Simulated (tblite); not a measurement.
Geometry relaxation, with input and output: C4H7B

The run: geometry relaxation of C4H7B. Method and program: GFN2-xTB geometry optimisation, gas phase (tblite 0.8.0).

It belongs to a series of runs on one base structure; here: constitutional isomer.

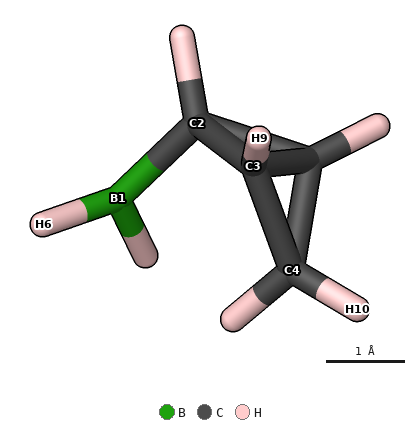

*The starting structure (stick view, seen at a tilt; atoms are numbered from 1 in the order of the input).*

Bond lengths as drawn: B–C 1.58 Å, B–H 1.18 to 1.19 Å, C–C 1.41 to 1.56 Å and C–H 1.03 to 1.11 Å.

The input:
```
{"job": {"kind": "relax", "xc": "GFN2-xTB", "basis": "xTB"}, "charge": 0, "multiplicity": 1}
B      1.130200     1.297600     0.109100
C      0.798300    -0.149000     0.646700
C     -0.691300    -0.526200     0.702600
C     -1.077000    -0.118600    -0.755400
C      0.077500    -1.076700    -0.348100
H      0.768100     2.232800     0.737300
H      1.308500     1.488300    -1.055500
H      1.450500    -0.613700     1.416100
H     -1.279000    -0.859700     1.475900
H     -1.990200    -0.564900    -1.175300
H     -0.823400     0.895100    -1.066900
H      0.329100    -2.005700    -0.712500
```

The first line tells a small driver script what to run in tblite; the rest is the geometry in Å.

Run as:
```bash
OMP_NUM_THREADS=1 python <driver script> task.json out
```

Log:
```
step      E/eV     max force
  0    -360.43130    2.409
  1    -360.63851    1.684
  2    -360.75745    0.716
  3    -360.78935    0.524
  4    -360.82038    0.397
  5    -360.83528    0.424
  6    -360.84604    0.308
  7    -360.85549    0.283
  8    -360.86741    0.301
  9    -360.87730    0.367
 10    -360.88769    0.352
 11    -360.89968    0.307
 12    -360.91184    0.326
 13    -360.92059    0.338
 14    -360.92518    0.279
 15    -360.92839    0.200
 16    -360.93265    0.197
 17    -360.93760    0.241
 18    -360.94230    0.203
 19    -360.94605    0.166
 20    -360.94895    0.159
 21    -360.95135    0.134
 22    -360.95335    0.117
 23    -360.95461    0.076
 24    -360.95528    0.069
 25    -360.95569    0.064
 26    -360.95606    0.060
 27    -360.95648    0.047
 28    -360.95688    0.052
 29    -360.95722    0.064
 30    -360.95755    0.077
 31    -360.95796    0.079
 32    -360.95850    0.075
 33    -360.95915    0.079
 34    -360.95993    0.070
 35    -360.96118    0.100
 36    -360.96446    0.204
 37    -360.95980    0.569
 38    -360.97104    0.263
 39    -360.97617    0.258
 40    -360.97886    0.594
 41    -360.98890    0.157
 42    -360.99343    0.118
 43    -360.99690    0.317
 44    -360.99931    0.166
 45    -361.00152    0.129
 46    -361.01045    0.163
 47    -361.01501    0.207
 48    -361.01838    0.168
 49    -361.02611    0.152
 50    -361.02873    0.086
 51    -361.02928    0.192
 52    -361.03052    0.107
 53    -361.03207    0.103
 54    -361.03482    0.113
 55    -361.03731    0.134
 56    -361.03818    0.169
 57    -361.03972    0.108
 58    -361.04092    0.100
 59    -361.04194    0.088
 60    -361.04251    0.067
 61    -361.04306    0.070
 62    -361.04385    0.068
 63    -361.04456    0.051
 64    -361.04486    0.087
 65    -361.04504    0.051
 66    -361.04521    0.032
 67    -361.04530    0.023
 68    -361.04538    0.015
 69    -361.04542    0.016
 70    -361.04544    0.010
```

Trajectory as extended XYZ (Å, eV, eV/Å), 18 of the 71 frames kept, from step=0 to step=70:
```
12
Properties=species:S:1:pos:R:3:forces:R:3 step=0 energy=-360.43130
B     1.1302    1.2976    0.1091   -0.9120   0.3150  -0.2640
C     0.7983   -0.1490    0.6467   -0.7630  -0.1450  -0.8660
C    -0.6913   -0.5262    0.7026   -0.0400   1.8490  -0.7720
C    -1.0770   -0.1186   -0.7554    1.3720  -0.9740   1.7240
C     0.0775   -1.0767   -0.3481    0.3430   1.4200  -0.9220
H     0.7681    2.2328    0.7373    0.5130  -0.1480   0.0790
H     1.3085    1.4883   -1.0555    0.4060  -0.1440   0.5530
H     1.4505   -0.6137    1.4161   -0.6050   0.1290  -0.5570
H    -1.2790   -0.8597    1.4759   -0.9850  -0.5540   1.2970
H    -1.9902   -0.5649   -1.1753    0.6270   0.2550   0.2710
H    -0.8234    0.8951   -1.0669   -0.2820  -0.5040   0.0170
H     0.3291   -2.0057   -0.7125    0.3250  -1.4980  -0.5610
12
Properties=species:S:1:pos:R:3:forces:R:3 step=4 energy=-360.82038
B     1.0634    1.3123    0.0931   -0.1030   0.2060  -0.0540
C     0.7653   -0.1363    0.5980   -0.0470   0.1660  -0.0490
C    -0.7025   -0.4719    0.7135   -0.0710  -0.3140  -0.0990
C    -1.0398   -0.1410   -0.7088    0.1570  -0.0730   0.1330
C     0.1053   -1.0574   -0.3876   -0.2320  -0.2260   0.0810
H     0.8080    2.2350    0.7570    0.1860   0.0960   0.1910
H     1.3505    1.4825   -1.0260    0.2820   0.0630   0.0000
H     1.3943   -0.5999    1.3601   -0.0270   0.0270  -0.0980
H    -1.3030   -0.8746    1.5076    0.1310   0.0340  -0.1040
H    -1.9316   -0.5540   -1.1430   -0.2580  -0.2980  -0.0460
H    -0.8406    0.8563   -1.0640    0.0730   0.1710  -0.0710
H     0.3319   -2.0518   -0.7260   -0.0920   0.1470   0.1160
12
Properties=species:S:1:pos:R:3:forces:R:3 step=8 energy=-360.86741
B     1.0353    1.3492    0.0808    0.2180  -0.1090   0.1030
C     0.7400   -0.1131    0.5766   -0.0670  -0.0500  -0.0010
C    -0.7120   -0.5007    0.7061   -0.0450   0.1770   0.0280
C    -1.0496   -0.1548   -0.7105   -0.2510  -0.0690  -0.1490
C     0.0862   -1.0743   -0.3830    0.0620   0.1580  -0.1020
H     0.8577    2.2563    0.7990    0.0910  -0.0050  -0.0300
H     1.4193    1.5004   -1.0156    0.0740   0.1530   0.0790
H     1.3789   -0.5826    1.3262    0.0730   0.1680  -0.0160
H    -1.2958   -0.8800    1.5116   -0.0750  -0.0690   0.1000
H    -1.9447   -0.5969   -1.1340   -0.0180   0.0370  -0.0390
H    -0.8349    0.8544   -1.0679   -0.1050  -0.2760   0.0590
H     0.3208   -2.0585   -0.7151    0.0440  -0.1160  -0.0320
12
Properties=species:S:1:pos:R:3:forces:R:3 step=12 energy=-360.91184
B     1.0750    1.3717    0.0948    0.1070  -0.0100   0.0190
C     0.7002   -0.0894    0.5503    0.0720   0.1090  -0.0930
C    -0.7435   -0.5016    0.6992    0.0800  -0.1210   0.0140
C    -1.1037   -0.1997   -0.7261    0.1570  -0.0650   0.1940
C     0.0676   -1.0735   -0.4015   -0.0710  -0.1560   0.1730
H     0.9410    2.2729    0.8362    0.0540  -0.1200  -0.0340
H     1.5162    1.5642   -0.9772   -0.0200   0.0090   0.1180
H     1.3848   -0.5195    1.2902   -0.1440   0.0270  -0.0340
H    -1.2986   -0.9003    1.5281    0.0740   0.0480  -0.1950
H    -1.9915   -0.6486   -1.1475   -0.0450  -0.0040  -0.0320
H    -0.8621    0.7976   -1.0693   -0.2530   0.0840  -0.1870
H     0.3159   -2.0744   -0.7033   -0.0100   0.1990   0.0570
12
Properties=species:S:1:pos:R:3:forces:R:3 step=16 energy=-360.93265
B     1.1074    1.3833    0.1028   -0.0170  -0.0310   0.0000
C     0.6863   -0.0663    0.5241    0.0080  -0.0710   0.0730
C    -0.7467   -0.5074    0.6982   -0.0300   0.1360  -0.0290
C    -1.1253   -0.2253   -0.7231   -0.0980   0.0660  -0.1460
C     0.0551   -1.0820   -0.3923    0.0600   0.1370  -0.1280
H     0.9980    2.2650    0.8607    0.0190  -0.0040   0.1040
H     1.5729    1.5996   -0.9444    0.0400  -0.0160  -0.1000
H     1.3663   -0.4831    1.2692    0.0270  -0.0520   0.0990
H    -1.2956   -0.9080    1.5204   -0.0210   0.0100   0.0710
H    -2.0136   -0.6798   -1.1490    0.0530  -0.0710   0.1130
H    -0.9227    0.7736   -1.0997   -0.1100  -0.0370  -0.0370
H     0.3190   -2.0702   -0.6928    0.0710  -0.0660  -0.0200
12
Properties=species:S:1:pos:R:3:forces:R:3 step=21 energy=-360.95135
B     1.1413    1.3879    0.1119    0.0280   0.0510   0.0310
C     0.6825   -0.0542    0.5175    0.0050   0.0820  -0.0380
C    -0.7555   -0.4832    0.6823    0.0280  -0.0230  -0.0090
C    -1.1517   -0.2371   -0.7404    0.0380  -0.0460   0.0550
C     0.0568   -1.0601   -0.4121    0.0060  -0.0140   0.0360
H     1.0576    2.2432    0.9091    0.0440  -0.0230  -0.0250
H     1.6234    1.6192   -0.9334   -0.0860  -0.0600   0.0830
H     1.3482   -0.4732    1.2820   -0.0610  -0.0360  -0.0530
H    -1.2884   -0.8997    1.5128    0.0220   0.0600  -0.0530
H    -2.0300   -0.7418   -1.1189   -0.0450  -0.1100  -0.0060
H    -1.0211    0.7560   -1.1527    0.0660   0.0370  -0.0080
H     0.3381   -2.0576   -0.6840   -0.0440   0.0820  -0.0140
12
Properties=species:S:1:pos:R:3:forces:R:3 step=25 energy=-360.95569
B     1.1523    1.3964    0.1210    0.0100  -0.0060   0.0240
C     0.6764   -0.0395    0.5086   -0.0030  -0.0240   0.0090
C    -0.7569   -0.4767    0.6758   -0.0120   0.0110   0.0110
C    -1.1627   -0.2482   -0.7449   -0.0120   0.0070  -0.0120
C     0.0569   -1.0514   -0.4170   -0.0130  -0.0070   0.0020
H     1.0901    2.2398    0.9271    0.0310   0.0450   0.0330
H     1.6350    1.6206   -0.9192   -0.0340   0.0040  -0.0380
H     1.3334   -0.4706    1.2721    0.0140  -0.0040   0.0020
H    -1.2844   -0.8898    1.5080   -0.0190   0.0090   0.0290
H    -2.0363   -0.7785   -1.1077    0.0310   0.0110  -0.0160
H    -1.0401    0.7442   -1.1656   -0.0080  -0.0260  -0.0160
H     0.3376   -2.0471   -0.6843    0.0160  -0.0200  -0.0280
12
Properties=species:S:1:pos:R:3:forces:R:3 step=29 energy=-360.95722
B     1.1569    1.3969    0.1293   -0.0380  -0.0030  -0.0240
C     0.6785   -0.0412    0.5120   -0.0100   0.0070   0.0210
C    -0.7577   -0.4735    0.6770   -0.0050  -0.0350  -0.0110
C    -1.1620   -0.2475   -0.7458    0.0260  -0.0140   0.0060
C     0.0561   -1.0513   -0.4151    0.0130  -0.0020   0.0080
H     1.1013    2.2467    0.9337    0.0500  -0.0370  -0.0160
H     1.6139    1.6155   -0.9254   -0.0240   0.0310   0.0110
H     1.3333   -0.4781    1.2740    0.0050   0.0000   0.0130
H    -1.2882   -0.8809    1.5117    0.0010   0.0130  -0.0110
H    -2.0301   -0.7838   -1.1106   -0.0110   0.0110  -0.0120
H    -1.0414    0.7412   -1.1734   -0.0010   0.0020  -0.0040
H     0.3406   -2.0447   -0.6933   -0.0070   0.0270   0.0190
12
Properties=species:S:1:pos:R:3:forces:R:3 step=33 energy=-360.95915
B     1.1514    1.3967    0.1329    0.0140   0.0060  -0.0050
C     0.6762   -0.0407    0.5210    0.0160   0.0030  -0.0370
C    -0.7606   -0.4780    0.6755    0.0150   0.0530   0.0100
C    -1.1588   -0.2517   -0.7491   -0.0400   0.0230  -0.0250
C     0.0588   -1.0505   -0.4110    0.0000   0.0070  -0.0130
H     1.1403    2.2432    0.9417    0.0220  -0.0420   0.0160
H     1.5827    1.6237   -0.9301   -0.0400   0.0140  -0.0230
H     1.3329   -0.4829    1.2795   -0.0400   0.0340   0.0170
H    -1.2948   -0.8673    1.5149   -0.0240  -0.0400   0.0000
H    -2.0249   -0.7895   -1.1180    0.0020  -0.0170   0.0060
H    -1.0469    0.7341   -1.1852    0.0370   0.0270   0.0370
H     0.3450   -2.0379   -0.6983    0.0370  -0.0670   0.0190
12
Properties=species:S:1:pos:R:3:forces:R:3 step=37 energy=-360.95980
B     1.1195    1.3976    0.1466    0.4430   0.3560   0.0180
C     0.6739   -0.0347    0.5566   -0.0760   0.0050  -0.0610
C    -0.7756   -0.4753    0.6679   -0.1940  -0.1130  -0.1620
C    -1.1442   -0.2672   -0.7780    0.2170  -0.0530   0.1670
C     0.0775   -1.0504   -0.3908   -0.2400  -0.2170   0.0000
H     1.4485    2.1622    1.0016   -0.1690  -0.3160  -0.3670
H     1.2806    1.7011   -0.9894   -0.1840  -0.0440   0.3880
H     1.2923   -0.4866    1.3420   -0.0860   0.1020  -0.0360
H    -1.3578   -0.8000    1.5198    0.2980  -0.0250  -0.3610
H    -1.9866   -0.8317   -1.1742    0.1030   0.0920   0.1140
H    -1.0312    0.7149   -1.2247   -0.0050  -0.0510   0.0620
H     0.4044   -2.0305   -0.7035   -0.1080   0.2640   0.2380
12
Properties=species:S:1:pos:R:3:forces:R:3 step=41 energy=-360.98890
B     1.1381    1.3967    0.1386    0.1160   0.0500   0.0740
C     0.6696   -0.0289    0.5428   -0.0670   0.0110   0.0320
C    -0.7776   -0.4725    0.6599   -0.0840  -0.0600  -0.0570
C    -1.1459   -0.2701   -0.7770    0.0950   0.0010  -0.0120
C     0.0710   -1.0546   -0.3921   -0.0450  -0.0610   0.0100
H     1.4507    2.1368    0.9934   -0.0010  -0.0250  -0.0540
H     1.2802    1.7162   -0.9767   -0.0920   0.0250  -0.0120
H     1.2789   -0.4630    1.3423   -0.0190  -0.0010  -0.0170
H    -1.3481   -0.8172    1.4997    0.1280  -0.0500  -0.0760
H    -1.9921   -0.8273   -1.1688    0.0490   0.0590   0.0610
H    -1.0281    0.7151   -1.2092   -0.0090   0.0020  -0.0510
H     0.4044   -2.0320   -0.6790   -0.0720   0.0510   0.1020
12
Properties=species:S:1:pos:R:3:forces:R:3 step=45 energy=-361.00152
B     1.1471    1.3933    0.1351   -0.0480   0.0280   0.0740
C     0.6633   -0.0230    0.5499   -0.0020   0.0230   0.0490
C    -0.7852   -0.4720    0.6489    0.0130   0.0290   0.0100
C    -1.1332   -0.2732   -0.7884   -0.0270   0.0340  -0.0730
C     0.0733   -1.0592   -0.3837    0.0480   0.0610  -0.0090
H     1.5437    2.0899    0.9918    0.0460   0.0130  -0.1200
H     1.1659    1.7520   -0.9795   -0.0250   0.0180   0.0800
H     1.2557   -0.4490    1.3640    0.0110  -0.0580  -0.0050
H    -1.3537   -0.8168    1.4832    0.0110  -0.0750   0.0720
H    -1.9796   -0.8240   -1.1817   -0.0030   0.0010  -0.0020
H    -1.0139    0.7136   -1.2123    0.0120   0.0160  -0.1050
H     0.4179   -2.0323   -0.6534   -0.0350  -0.0900   0.0280
12
Properties=species:S:1:pos:R:3:forces:R:3 step=49 energy=-361.02611
B     1.1387    1.3991    0.1599    0.0290   0.0870  -0.0140
C     0.6507   -0.0054    0.5841    0.0650  -0.0690  -0.0310
C    -0.8001   -0.4556    0.6305   -0.0440   0.0120   0.0180
C    -1.1163   -0.2762   -0.8217    0.0170  -0.0050   0.0710
C     0.0899   -1.0445   -0.3759   -0.1090  -0.1040   0.0130
H     1.7668    2.0249    0.9302   -0.0320  -0.0390  -0.1060
H     0.9371    1.8273   -0.9117    0.0150   0.0400   0.1020
H     1.2175   -0.4558    1.4012    0.0230  -0.0170   0.0310
H    -1.3531   -0.8325    1.4685   -0.0160   0.0630  -0.1370
H    -1.9571   -0.8357   -1.2172    0.0560  -0.0340  -0.0040
H    -0.9920    0.6953   -1.2826   -0.0160  -0.0410   0.0570
H     0.4192   -2.0414   -0.5912    0.0120   0.1060   0.0010
12
Properties=species:S:1:pos:R:3:forces:R:3 step=54 energy=-361.03482
B     1.1431    1.3987    0.1623   -0.0930  -0.0530  -0.0370
C     0.6551   -0.0075    0.5905   -0.0280   0.0090   0.0160
C    -0.8064   -0.4421    0.6270    0.0400  -0.0650  -0.0110
C    -1.1083   -0.2817   -0.8282   -0.0270   0.0230   0.0170
C     0.0861   -1.0492   -0.3631    0.0510   0.0410  -0.0060
H     1.8406    1.9940    0.8851    0.0600   0.0120   0.0200
H     0.8516    1.8724   -0.8660    0.0140   0.0260   0.0330
H     1.2108   -0.4606    1.4158    0.0020   0.0040  -0.0350
H    -1.3740   -0.8255    1.4468   -0.0510   0.0600   0.0320
H    -1.9403   -0.8463   -1.2315   -0.0010  -0.0420   0.0120
H    -0.9837    0.6855   -1.2901    0.0140   0.0360  -0.0310
H     0.4266   -2.0385   -0.5745    0.0200  -0.0510  -0.0110
12
Properties=species:S:1:pos:R:3:forces:R:3 step=58 energy=-361.04092
B     1.1421    1.4004    0.1713    0.0310   0.0700   0.0270
C     0.6482   -0.0009    0.6025   -0.0020  -0.0010  -0.0030
C    -0.8134   -0.4380    0.6198   -0.0210  -0.0410   0.0000
C    -1.1030   -0.2899   -0.8391    0.0150   0.0000  -0.0090
C     0.0930   -1.0465   -0.3552   -0.0270  -0.0480  -0.0500
H     1.9422    1.9530    0.8289   -0.0430  -0.0870  -0.0230
H     0.7642    1.9353   -0.7967   -0.0150  -0.0120   0.0150
H     1.2017   -0.4655    1.4220   -0.0010   0.0410   0.0060
H    -1.4049   -0.8053    1.4315    0.0200   0.0410   0.0240
H    -1.9230   -0.8759   -1.2416    0.0240   0.0390   0.0140
H    -0.9815    0.6728   -1.3147   -0.0010  -0.0320  -0.0050
H     0.4355   -2.0401   -0.5546    0.0200   0.0290   0.0020
12
Properties=species:S:1:pos:R:3:forces:R:3 step=62 energy=-361.04385
B     1.1396    1.4048    0.1731   -0.0420  -0.0230  -0.0280
C     0.6407    0.0041    0.6048   -0.0080   0.0070   0.0090
C    -0.8188   -0.4424    0.6140    0.0060   0.0490  -0.0170
C    -1.0954   -0.2971   -0.8473   -0.0130  -0.0120   0.0060
C     0.0950   -1.0521   -0.3517    0.0160   0.0240   0.0620
H     2.0051    1.9009    0.7859   -0.0080  -0.0120  -0.0050
H     0.7006    1.9836   -0.7445    0.0150  -0.0270   0.0530
H     1.1942   -0.4524    1.4289   -0.0080   0.0080  -0.0100
H    -1.4251   -0.7865    1.4246    0.0450   0.0000   0.0200
H    -1.9113   -0.8833   -1.2505   -0.0470  -0.0120  -0.0330
H    -0.9733    0.6624   -1.3260    0.0260   0.0080  -0.0260
H     0.4500   -2.0426   -0.5374    0.0180  -0.0100  -0.0320
12
Properties=species:S:1:pos:R:3:forces:R:3 step=66 energy=-361.04521
B     1.1343    1.4052    0.1773    0.0180  -0.0130  -0.0230
C     0.6377    0.0069    0.6087   -0.0110  -0.0060   0.0000
C    -0.8221   -0.4367    0.6112   -0.0030   0.0010   0.0050
C    -1.0921   -0.3014   -0.8531   -0.0090   0.0120   0.0070
C     0.0962   -1.0529   -0.3450   -0.0090  -0.0100  -0.0120
H     2.0346    1.8766    0.7584   -0.0120   0.0100  -0.0020
H     0.6630    2.0014   -0.7097    0.0010   0.0110   0.0170
H     1.1910   -0.4490    1.4327   -0.0140  -0.0020   0.0070
H    -1.4252   -0.7777    1.4254    0.0120   0.0000   0.0040
H    -1.9095   -0.8857   -1.2604    0.0090  -0.0040   0.0070
H    -0.9626    0.6543   -1.3388    0.0110  -0.0010  -0.0080
H     0.4562   -2.0418   -0.5326    0.0070   0.0020  -0.0010
12
Properties=species:S:1:pos:R:3:forces:R:3 step=70 energy=-361.04544
B     1.1352    1.4035    0.1758    0.0020   0.0060   0.0010
C     0.6357    0.0071    0.6096    0.0080  -0.0020  -0.0050
C    -0.8238   -0.4351    0.6102    0.0020  -0.0050  -0.0010
C    -1.0910   -0.3017   -0.8547    0.0030  -0.0050  -0.0010
C     0.0953   -1.0543   -0.3436    0.0060   0.0040   0.0010
H     2.0465    1.8682    0.7448   -0.0020   0.0020  -0.0020
H     0.6475    2.0135   -0.6925    0.0010   0.0030   0.0010
H     1.1874   -0.4485    1.4348   -0.0080  -0.0030   0.0050
H    -1.4263   -0.7752    1.4249   -0.0020   0.0010   0.0030
H    -1.9067   -0.8877   -1.2623   -0.0050   0.0020   0.0000
H    -0.9573    0.6517   -1.3441    0.0010  -0.0030   0.0010
H     0.4588   -2.0423   -0.5291   -0.0060   0.0000  -0.0010
```

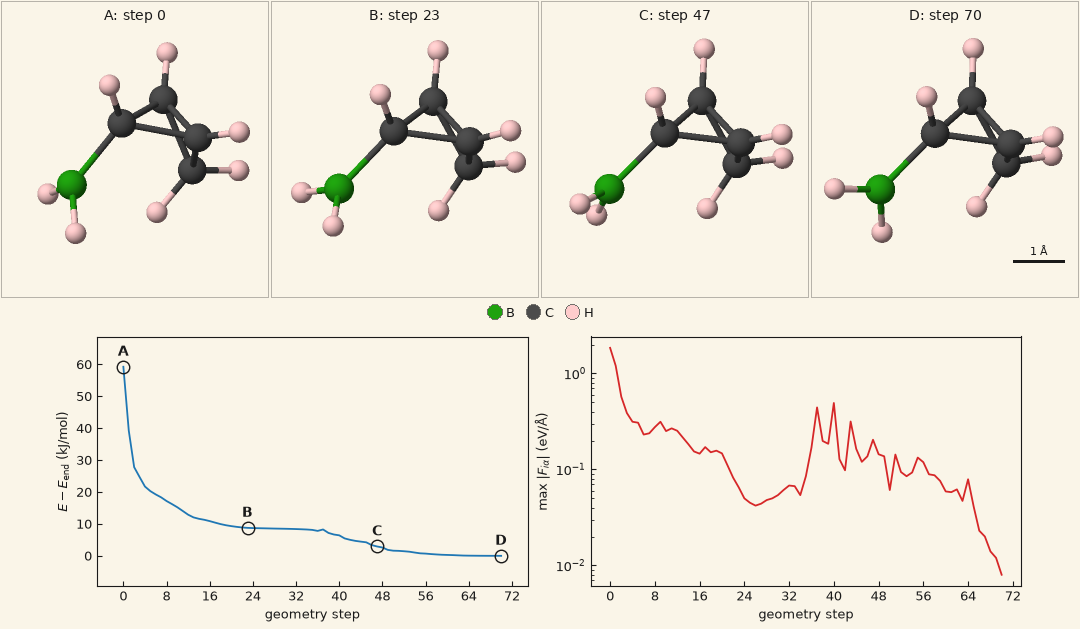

*Frames of the relaxation (ball-and-stick view, seen at a tilt) above the curves, on which the letters mark them (steps are counted from 0).*

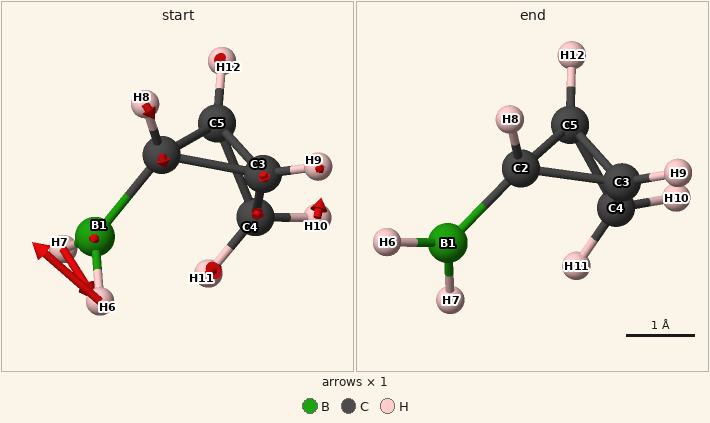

*Before (left) and after (right) the relaxation, at one scale (ball-and-stick view, seen at a tilt). The red arrows give the displacements, at true length.*

The largest move after the best rigid fit is that of H6, 1.34 Å. By element the largest moves are H 1.34 Å, C 0.22 Å, B 0.13 Å. Distances before and after: C3–C4 1.562 → 1.495 Å, C4–C5 1.555 → 1.495 Å, C3–C5 1.414 → 1.462 Å, C3–H9 1.027 → 1.069 Å. Among the angles that change: B1–C2–C3 116.2° → 124.9°, C5–C2–H8 118.1° → 111.1°, C3–C2–H8 116.2° → 111.2°. The energy falls by 59.3 kJ/mol in 70 geometry steps. Largest force component: 1.8 eV/Å at the start, 0.008 eV/Å at the end. (Atoms are counted from 1 in the order of the input.)

Summary:

| quantity | value |
| --- | --- |
| outcome | converged |
| total energy | −361.0454 eV |
| hardware | 1 CPU thread, shared host |
| peak memory | 0.18 GiB |

The GFN2-xTB geometry optimisation behind this (12 atoms in its input) needed 0.41 s (wall time) on one thread of Arm Neoverse N1. The machine was shared with other jobs.
